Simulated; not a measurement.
BPNH6Cl: several calculations on one system

Part 1: Relaxation

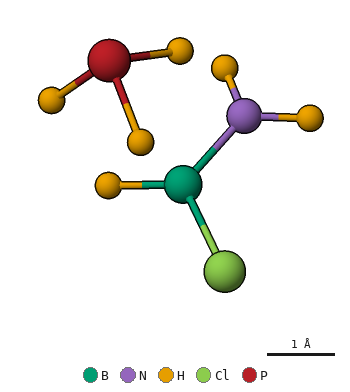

BPNH6Cl, before the relaxation. The picture is a ball-and-stick view, seen from a free direction.

The run was meant to prepare an end point of a later path (reaction) calculation, from a guessed geometry; whether the relaxed structure still is that end point isn't judged here.

Level of theory: RKS B3LYP-D4/6-31G*.

Input file:
```yaml
crystal:
  periodic: [false, false, false]
  atoms:
    - { symbol: B, position_ang: [0.063611, 0.025583, 0.269394] }
    - { symbol: "N", position_ang: [-0.036834, 0.342716, 1.696805] }
    - { symbol: H, position_ang: [-0.897854, 0.216872, 2.206003] }
    - { symbol: H, position_ang: [0.687789, 0.826993, 2.20318] }
    - { symbol: Cl, position_ang: [1.578477, 0.39895, -0.58855] }
    - { symbol: H, position_ang: [-0.870062, -0.389339, -0.329716] }
    - { symbol: P, position_ang: [0.57413, -3.007449, 0.873588] }
    - { symbol: H, position_ang: [-0.48473, -2.603319, 0.018297] }
    - { symbol: H, position_ang: [1.590548, -2.440941, 0.063391] }
    - { symbol: H, position_ang: [0.468726, -1.868766, 1.714308] }
basis:
  gaussian: { orbitals: "6-31G*" }
hamiltonian:
  xc: b3lyp
  dispersion: d4
relax:
  f_tol: 0.03
  max_steps: 50
output:
  orbitals: {}
```

Run as
```bash
dft run input.yaml --threads 1 --pin off --max-ram 2048MiB --backend cpu --events-out ev --progress --plain --runs-dir out
```

> What does the optimiser find from here?

The largest move after the best rigid fit is that of H8, 0.56 Å. Largest moves by element: H 0.56 Å, P 0.47 Å, B 0.37 Å, N 0.31 Å, Cl 0.17 Å. Near-neighbour distances that change, for instance: B1–N2 1.466 → 1.389 Å, B1–Cl5 1.781 → 1.788 Å, B1–H6 1.184 → 1.190 Å, P7–H10 1.419 → 1.424 Å. After 12 accepted moves (13 points after the start) the energy has fallen by 8.70 kcal/mol. The largest force component goes from 2.6 to 0.028 eV/Å. The line search rejected the trial step at point 10 of the run, counted from 0. Cost: 69 s on 1 thread of Arm Neoverse V1, on a shared host, peak memory 0.16 GiB.

History of the run:

```csv
step,"E − E(0), kcal/mol","largest force component, eV/Å",note
0,0.00,2.5525,
1,-5.82,1.2870,
2,-7.78,0.9948,
3,-8.30,0.3254,
4,-8.35,0.2499,
5,-8.54,0.1623,
6,-8.55,0.1865,
7,-8.61,0.1262,
8,-8.66,0.0713,
9,-8.67,0.0649,
10,-8.40,0.4512,rejected
11,-8.68,0.0495,
12,-8.69,0.0978,
13,-8.70,0.0277,
```

The structure at the end:

```xyz
10

B    -0.0200    0.3863    0.3001
N    -0.0950    0.6423    1.6628
H    -0.9616    0.5581    2.1763
H     0.6968    0.9354    2.2202
Cl    1.5454    0.5620   -0.5452
H    -0.9732    0.0470   -0.3262
P     0.7537   -3.4427    0.8425
H    -0.3908   -3.1591    0.0427
H     1.6216   -2.6683    0.0230
H     0.4970   -2.3597    1.7306
```

The end point in the same view:

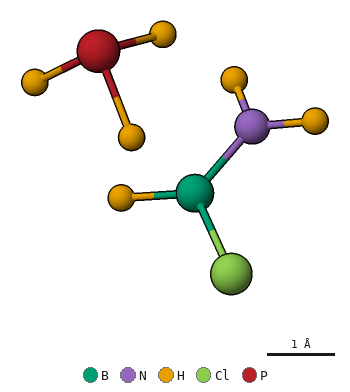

Limits of the set-up: the start holds two separate molecules, 2.3 Å apart at their closest, whose relative position is a soft coordinate.

Part 2: Relaxation

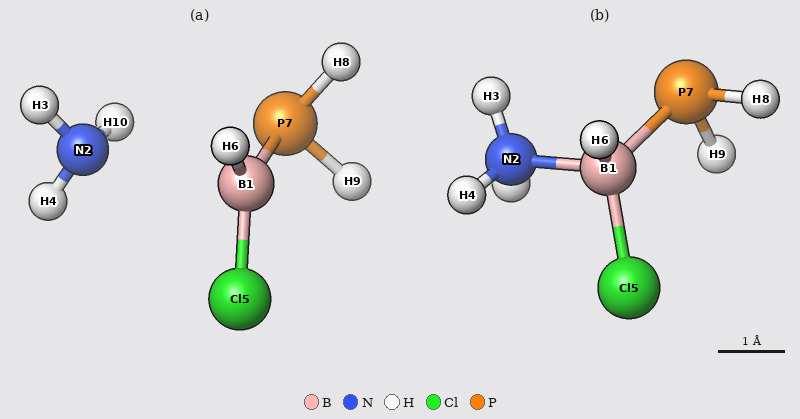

The structure of BPNH₆Cl before (left) and after (right) a relaxation, at one scale.

Style: ball-and-stick. Shown from a free direction.

The run was meant to prepare an end point of a later path (reaction) calculation, from a guessed geometry; whether the relaxed structure still is that end point isn't judged here.

The calculation used RKS B3LYP-D4/6-31G*. (no spin polarisation; force threshold 0.03 eV/Å; at most 50 steps)

> What changed between the two?

The atom that moves furthest after the best rigid fit is H10 (0.95 Å). By element the largest moves are H 0.95 Å, B 0.69 Å, P 0.54 Å, N 0.46 Å, Cl 0.39 Å. Some distances before and after: B1–N2 2.737 → 1.646 Å, B1–Cl5 1.772 → 1.873 Å, B1–P7 1.917 → 1.981 Å, B1–H6 1.186 → 1.201 Å. New bonds form, among them: B1–N2 (2.74 → 1.65 Å). Bond angles that change, for instance: H6–B1–P7 121.6° → 111.1°, Cl5–B1–H6 117.6° → 111.8°, Cl5–B1–P7 120.6° → 118.3°. Over 14 accepted moves (16 points after the start) the energy falls by 93.9 kJ/mol. Largest force component: 0.79 eV/Å at the start, 0.012 eV/Å at the end. The line search rejected the trial steps at points 5, 14 of the run, counted from 0.

Limits of the set-up: the start holds two separate molecules, 2.6 Å apart at their closest, whose relative position is a soft coordinate.

Part 3: Path

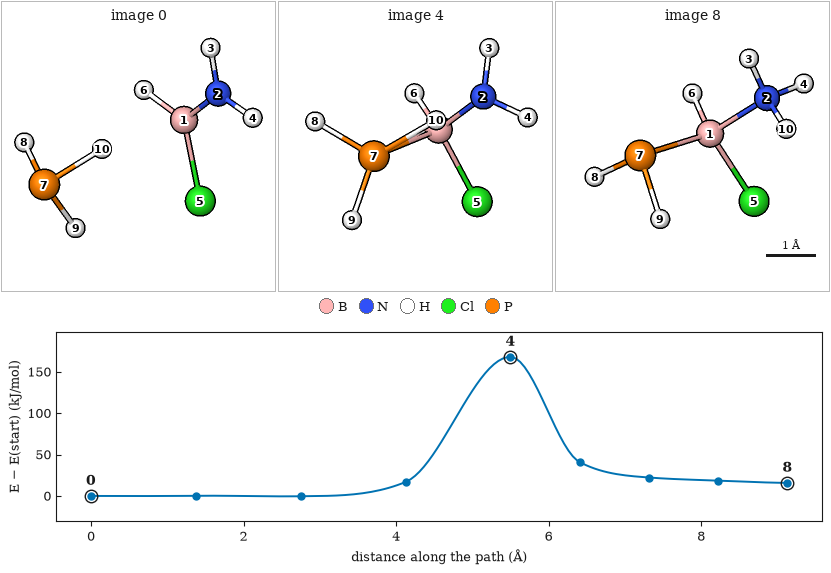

A nudged-elastic-band calculation for BPNH$_{6}$Cl, made up at the start of BNH3Cl and PH$_{3}$. Images are numbered from 0 (start) to 8 (end). Style: ball-and-stick. Shown from a free direction.

These are results of RKS B3LYP-D4/6-31G*, not measurements. Set-up: 7 movable images; climbing image; force threshold 0.05 eV/Å; iteration limit 39; starting path through a guess of the saddle point.

Question: Read off the barrier and say what moves.

Answer: Breaking: P7–H10 (1.42 → 1.62 at the top → 3.09 Å). Forming: B1–P7 (3.94 → 2.07 at the top → 1.98 Å), N2–H10 (3.06 → 1.51 at the top → 1.02 Å). Forward barrier 168.0 kJ/mol, backward barrier 152.2 kJ/mol, with image 4 at the top; the reaction energy is +15.8 kJ/mol. The band converged in 29 iterations, with a climbing image at the top.

Limits of the set-up: the start holds two separate molecules, 3.1 Å apart at their closest, whose relative position is a soft coordinate.

Cost: 14 min on 1 thread of Arm Neoverse V1, with other jobs on the host, peak memory 0.17 GiB.
